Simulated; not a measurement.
Na₄Li₇S₂Cl₇: several calculations on one system

Part 1: Relaxation

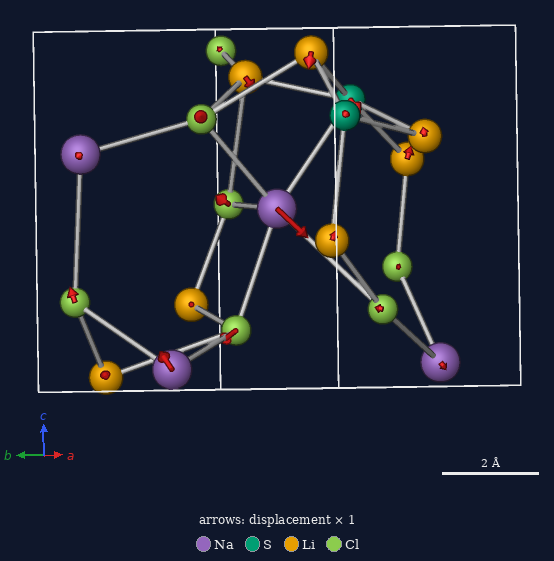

A relaxation of an amorphous cell of composition Na₄Li₇S₂Cl₇ (coarse preliminary run). The starting structure is drawn; red arrows show the displacements (the part carried along by the change of the cell is left out), at their true length.

A ball-and-stick model of the cell of the calculation (origin shifted), seen from a free direction.

Case: the quenched liquid.

Method: DFT PBE+D3(BJ), scalar-relativistic, plane waves, PAW. (plane-wave cutoff 420 eV; k-point mesh 2 × 2 × 2; occupations gaussian; smearing width 0.1 eV; mesh shifted by (0.5, 0.5, 0.5); no spin polarisation; cell and atoms relaxed; force threshold 0.04 eV/Å; at most 70 steps)

Describe the change and its energy.

Over 9 accepted moves (10 points after the start) the energy falls by 1.486 eV per cell of the calculation. The largest force component left free by the constraints goes from 0.75 to 0.013 eV/Å. Pressure: −0.82 GPa at the start and 0.00 GPa at the end. The SCF was repeated once at an unchanged geometry on a basis and grid sized afresh for the cell, which shifted the energy by 0.5 meV per cell of the calculation at most. A Na atom moves most relative to the cell: 0.97 Å along [2 −1 −2]. By element the largest moves are Na 0.97 Å, Cl 0.78 Å, S 0.47 Å, Li 0.44 Å. The drawn cell changes as follows: a 7.474 → 7.160 Å (−4.2 %), b 7.370 → 7.762 Å (+5.3 %), c 7.557 → 7.297 Å (−3.4 %), α 91.0° → 87.2°, β 91.7° → 90.9°, γ 89.4° → 82.2°; the volume changes by −3.5 %. Near-neighbour distances that change, for instance: Cl–Na 2.758 → 4.033 Å, Na–S 3.494 → 4.730 Å, Cl–Na 3.814 → 2.833 Å, Na–Na 3.061 → 3.989 Å. New near contacts form: Cl–Na (3.81 → 2.83 Å). Near contacts open: Cl–Na (2.76 → 4.03 Å). Bond angles that change, for instance: Na–Cl–Li 113.1° → 155.6°, Cl–Na–Cl 105.0° → 131.3°, Cl–Na–Cl 144.6° → 118.4°.

Limits of the set-up: the periodic images lie only 7.4 Å apart, so the values are limited by the cell's size.

Part 2: Dynamics

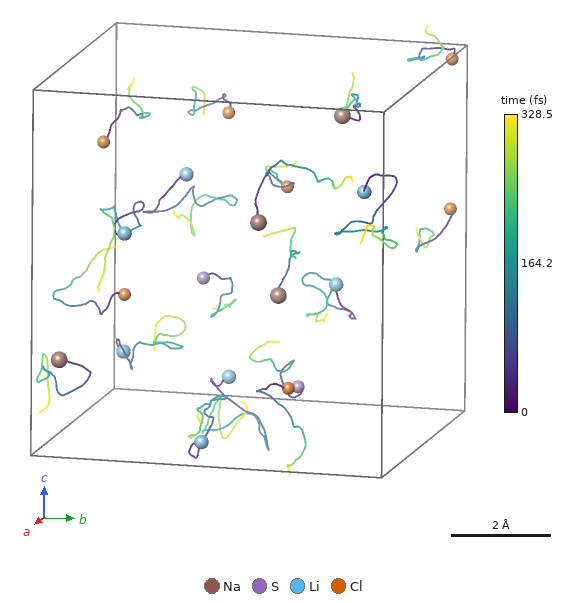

First-principles dynamics of an amorphous cell of composition Na4Li7S2Cl7 (20 atoms in the cell), 328 fs long. Lines trace each atom's path, coloured by time; spheres stand at the starting positions. Seen slightly off an axis in the simulation cell.

Computed with DFT PBE+D3(BJ), scalar-relativistic, plane waves, PAW. Set-up: plane-wave cutoff 420 eV; k-point mesh 1 × 1 × 1; Fermi-Dirac smearing 0.155 eV; set temperature 1800 K; time step 1.5 fs.

Input file:
```yaml
crystal:
  lattice:
    - [7.472868, 0.04157, -0.108487]
    - [0.04157, 7.36948, -0.064342]
    - [-0.108487, -0.064342, 7.556228]
  atoms:
    - { symbol: Na, position: [0.5545992381, 0.5974750004, 0.3923316274] }
    - { symbol: Na, position: [0.8943518552, 0.61966785, 0.6556639152] }
    - { symbol: Na, position: [0.458579233, 0.7538318478, 0.8758432789] }
    - { symbol: Na, position: [0.9463104307, 0.0663996637, 0.2562110601] }
    - { symbol: S, position: [0.2771023535, 0.5898926977, 0.0914551779] }
    - { symbol: S, position: [0.2159518021, 0.3033654817, 0.3604354274] }
    - { symbol: Li, position: [0.8705709294, 0.2325076341, 0.5977012914] }
    - { symbol: Li, position: [0.1383407481, 0.6635675486, 0.3498886054] }
    - { symbol: Li, position: [0.3018966522, 0.2735674288, 0.6577864876] }
    - { symbol: Li, position: [0.7115379991, 0.4178402109, 0.0094569809] }
    - { symbol: Li, position: [0.3940636943, 0.1191360692, 0.180788896] }
    - { symbol: Li, position: [0.1337447231, 0.3585812809, 0.0785219986] }
    - { symbol: Li, position: [0.8957355097, 0.9207294306, 0.7577931969] }
    - { symbol: Cl, position: [0.8177539567, 0.6896101351, 0.1923524581] }
    - { symbol: Cl, position: [0.5386921704, 0.0927334527, 0.778820053] }
    - { symbol: Cl, position: [0.0449424457, 0.3319219748, 0.782792135] }
    - { symbol: Cl, position: [0.6115759461, 0.172371071, 0.3799044022] }
    - { symbol: Cl, position: [0.1193125893, 0.9852262758, 0.9830082358] }
    - { symbol: Cl, position: [0.2839052252, 0.557192968, 0.6377262592] }
    - { symbol: Cl, position: [0.050993575, 0.9669511894, 0.5596652891] }
  symmetry: { detect: false }
basis:
  ecutwfc: 420
  xc_grid: 1
kpoints:
  mp_grid: { grid: [1, 1, 1], shift: [0.25, 0.25, 0.25] }
hamiltonian:
  xc: pbe
  dispersion: d3bj
scf:
  occupations: { method: fermi_dirac, width: 0.1551 }
  lower_state_search: "off"
  convergence: { dr2_threshold: 1.0e-05 }
output:
  forces: true
  stress: true
md:
  timestep: 1.5
  n_steps: 219
  ensemble: nvt_langevin
  friction: 0.03
  temperature: 1800.0
  initial_velocities: maxwell_boltzmann
  seed: 59817
```

Run as
```bash
dft run input.yaml --threads 2 --pin off --max-ram 5120MiB --backend cpu --events-out ev --progress --plain --runs-dir out
```

**What do the traces tell about the motion?**

Root-mean-square distances from the starting positions over the second half, with the common drift of all atoms taken out: S 1.68 Å, Li 1.60 Å, Na 1.37 Å, Cl 1.06 Å. Against the typical shortest distance between atoms in the first frame, about 2.2 Å these are large excursions, but over 328 fs one can't yet tell strong vibration from the start of diffusion. 4 of the 20 free atoms end more than three quarters of that spacing from the start. Over the second half the temperature averages 1981 K (spread ±292 K). The potential energy in the second half lies on average 188 meV per atom below the first frame. The mean pressure there is 3.6 GPa.

Limits of the set-up: the periodic images lie only 7.4 Å apart, so the values are limited by the cell's size.

Cost: 4.9 min on 2 threads of Arm Neoverse V2, with other jobs on the host, peak memory 0.52 GiB.

Part 3: Dynamics

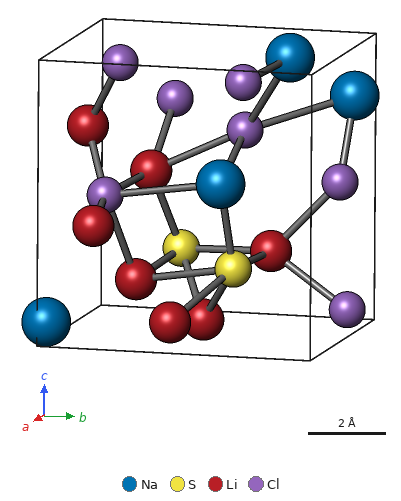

Starting frame of a dynamics run of an amorphous cell of composition Na4Li7S2Cl7 (20 atoms in the cell). It starts from the last geometry of an earlier run, with fresh velocities. Style: ball-and-stick. Shown: the simulation cell, slightly off an axis. Bonds to atoms that aren't drawn are left out.

All numbers below come from DFT PBE+D3(BJ), scalar-relativistic, plane waves, PAW.

Input
```yaml
crystal:
  lattice:
    - [7.472868, 0.04157, -0.108487]
    - [0.04157, 7.36948, -0.064342]
    - [-0.108487, -0.064342, 7.556228]
  atoms:
    - { symbol: Na, position: [0.6451828743, 0.5821636338, 0.5417601066] }
    - { symbol: Na, position: [0.0681996324, 0.936087356, 0.7862098844] }
    - { symbol: Na, position: [0.5282224435, 0.806373833, 0.9782447872] }
    - { symbol: Na, position: [0.9267742899, 0.0136033321, 0.0722796859] }
    - { symbol: S, position: [0.5155125899, 0.6001897495, 0.2279878369] }
    - { symbol: S, position: [0.087184, 0.3097420702, 0.2245895707] }
    - { symbol: Li, position: [0.9129113432, 0.1802887302, 0.4140484183] }
    - { symbol: Li, position: [0.183211824, 0.660650979, 0.2455705051] }
    - { symbol: Li, position: [0.2669290043, 0.2398069236, 0.5175277201] }
    - { symbol: Li, position: [0.8435843911, 0.4472725992, 0.0806885919] }
    - { symbol: Li, position: [0.4180912734, 0.2222202628, 0.1587044733] }
    - { symbol: Li, position: [0.3044536931, 0.4426645017, 0.0126100052] }
    - { symbol: Li, position: [0.4240465606, 0.0437951454, 0.6875723013] }
    - { symbol: Cl, position: [0.8867621963, 0.7194175176, 0.9387127687] }
    - { symbol: Cl, position: [0.6006199659, 0.201735581, 0.9405831994] }
    - { symbol: Cl, position: [0.0022630821, 0.2637926694, 0.7327323818] }
    - { symbol: Cl, position: [0.5882747875, 0.1468991434, 0.4734176609] }
    - { symbol: Cl, position: [0.2504941906, 0.9564281602, 0.0654085993] }
    - { symbol: Cl, position: [0.2933968914, 0.5882709698, 0.6804163311] }
    - { symbol: Cl, position: [0.1836655241, 0.9114774621, 0.4993325779] }
  symmetry: { detect: false }
basis:
  ecutwfc: 420
  xc_grid: 1
kpoints:
  mp_grid: { grid: [1, 1, 1], shift: [0.25, 0.25, 0.25] }
hamiltonian:
  xc: pbe
  dispersion: d3bj
scf:
  occupations: { method: fermi_dirac, width: 0.112 }
  lower_state_search: "off"
  convergence: { dr2_threshold: 1.0e-05 }
output:
  forces: true
  stress: true
md:
  timestep: 1.5
  n_steps: 193
  ensemble: nvt_langevin
  friction: 0.03
  temperature: 1300.0
  initial_velocities: maxwell_boltzmann
  seed: 59818
```

Command:
```bash
dft run input.yaml --threads 2 --pin off --max-ram 5120MiB --backend cpu --events-out ev --progress --plain --runs-dir out
```

### Predict how the run goes.

Over the second half the temperature averages 1100 K (spread ±155 K). The potential energy in the second half lies on average 125 meV per atom below the first frame. The mean pressure there is 1.5 GPa. Root-mean-square distances from the starting positions over the second half, with the common drift of all atoms taken out: Li 1.29 Å, Na 0.83 Å, Cl 0.72 Å, S 0.48 Å. Against the typical shortest distance between atoms in the first frame, about 2.3 Å these are large excursions, but over 290 fs one can't yet tell strong vibration from the start of diffusion. 1 of the 20 free atoms end more than three quarters of that spacing from the start.

Along the run (each row but the first and the last is the mean over the interval that it begins):

```
time (fs)  potential energy (meV/atom)  T (K)  p (GPa)
      0.0                          0.0   1235      2.4
     48.0                        -28.3   1613      2.6
     96.0                        -61.1   1206      1.5
    144.0                       -127.2   1057      1.0
    192.0                       -144.5    995      1.0
    240.0                       -103.3   1234      2.6
    288.0                        -91.4   1277      3.3
```

The paths of the atoms:

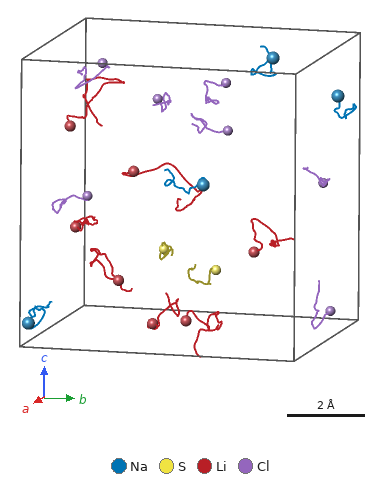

Limits of the set-up: the periodic images lie only 7.4 Å apart, so the values are limited by the cell's size.
